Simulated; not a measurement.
# States layer by layer in Na/Pd(100)

The density of states of Na/Pd(100), projected onto the atoms of each layer (PBEsol, 6 × 6 k-points in the plane). Symbols along the top name the layers, the dashed line is the Fermi level. The brightest or darkest 1 % of values share one colour.

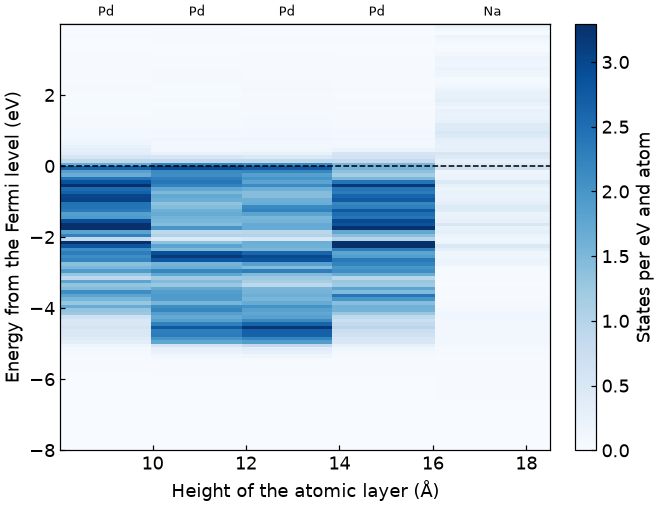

The filled Na states in this window gather around −1.4 eV: 44 % of them lie within 0.75 eV of it. Within 1 eV of the Fermi level the Pd layer at 9.0 Å has the most states, 1.53 per eV and atom, and the Na layer at 17.3 Å the fewest, 0.33. There is one Na atom to 15.1 Å² of surface. Na sits on the upper face alone, on top of metal atoms; whether it would rather sit elsewhere isn't told here. The lower face is bare.

Unless a measurement is named, the values are calculated.

The run (relaxation of atoms and DOS, PBEsol, NaPd8, 18 atoms, k-mesh 6×6×1, cutoff 420 eV) took 6.2 min on 4 threads of Arm Neoverse V1, shared host.
